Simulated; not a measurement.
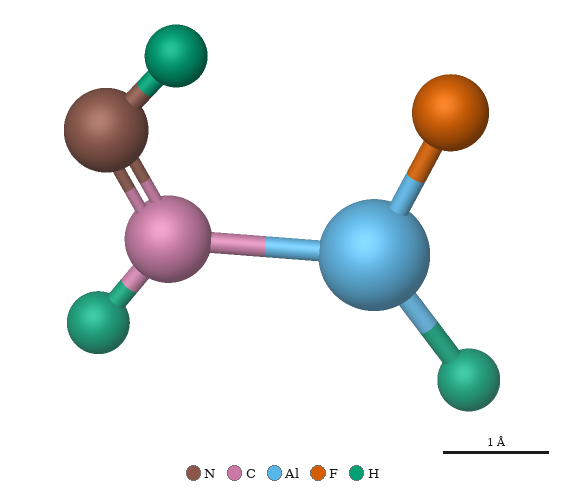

The structure as it stands in the input.

The calculation was set up as follows.

```yaml
crystal:
  periodic: [false, false, false]
  atoms:
    - {symbol: N, position_ang: [-0.892136, 1.435077, 0.289552]}
    - {symbol: C, position_ang: [0.100964, 0.701805, 0.608795]}
    - {symbol: Al, position_ang: [0.497753, -0.993348, -0.317112]}
    - {symbol: F, position_ang: [-0.597531, -1.308503, -1.512750]}
    - {symbol: H, position_ang: [-1.424687, 1.027203, -0.483470]}
    - {symbol: H, position_ang: [0.711118, 1.090558, 1.435428]}
    - {symbol: H, position_ang: [1.665718, -2.020891, -0.066244]}
basis:
  gaussian: {orbitals: "6-31G*"}
hamiltonian: {xc: {name: PBE}}
correlation: {method: rpa}
md: {timestep: 0.5 fs, n_steps: 30, ensemble: nvt_nose_hoover, temperature: 500, initial_velocities: maxwell_boltzmann, seed: 72}
```

Command:

```sh
dft run in.yaml --threads 2 --pin off --events-out ev --progress --plain --max-ram 4352MiB
```

What the program printed:

```
Error: forces are implemented only for Hartree–Fock and Kohn–Sham states of molecules, for MP2, coupled cluster and FCI on these and for active spaces without a correction or with SC-NEVPT2: ask for no forces
```

The input was rejected before any iteration.

Cost: the calculation behind this (7 atoms in its input) lasted 0.06 s of wall time on 2 threads of Intel Xeon at 2.5 GHz. The host was shared, so the time is rough. The program was a development build.
